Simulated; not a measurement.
SiC: single-point calculation

SiC (Fm-3m, 2 atoms in the cell), set up with DFT, PBE, plane waves, PAW.

The structure was built on a prototype by a generator. The geometry comes from this level: r2SCAN.

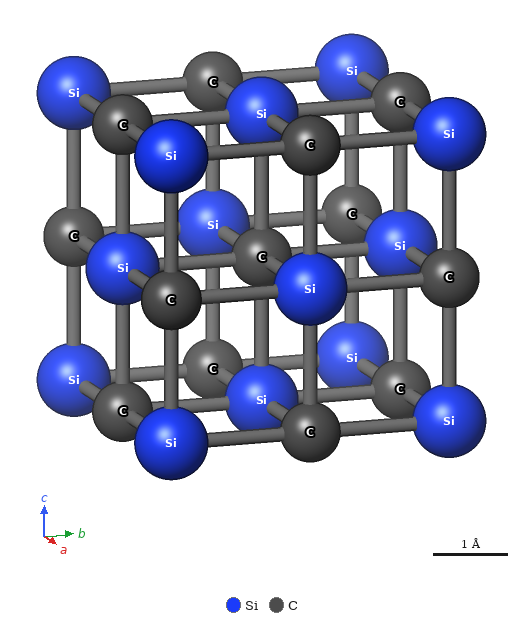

Figure 1. The structure as given in the input (ball-and-stick view of the cell 4 times as large as that of the calculation, set on its symmetry axes, seen slightly off an axis). Near neighbours in the crystal (not all of them lie inside the picture): Si has 6 C at 2.01 Å; C has 6 Si at 2.01 Å.

Input file:
```yaml
crystal:
  lattice:
    - [0.0, 2.0138687949, 2.0138687949]
    - [2.0138687949, 0.0, 2.0138687949]
    - [2.0138687949, 2.0138687949, 0.0]
  atoms:
    - { symbol: Si, position: [0.0, 0.0, 0.0] }
    - { symbol: C, position: [0.5, 0.5, 0.5] }
kpoints:
  mp_grid: { grid: [0, 4, 4] }
hamiltonian:
  xc: pbe
scf:
  occupations: { method: fermi_dirac, width: 0.02 }
  n_extra_bands: 4
output:
  forces: true
  stress: true
  eigenvalues: true
```

Machine: 4 CPU threads, shared host.

Run as:
```bash
dft run input.yaml --threads 4 --pin off --max-ram 3686MiB --backend cpu --events-out ev --progress --plain --runs-dir out
```

What the program printed:
```
Error: invalid value for `kpoints.mp_grid.grid`: each dimension must be in 1..=255
```

Outcome:

- outcome: refused by the program
- space group (tolerance 0.01 Å): Fm-3m (225)

Some settings of this run were drawn to be unusual or wrong. The program refused the input: “invalid value for `kpoints.mp_grid.grid`: each dimension must be in 1..=255”

The run behind this (2 atoms in its input) lasted 0.03 s of wall time on 4 threads (processor not recorded). The program was a development build.
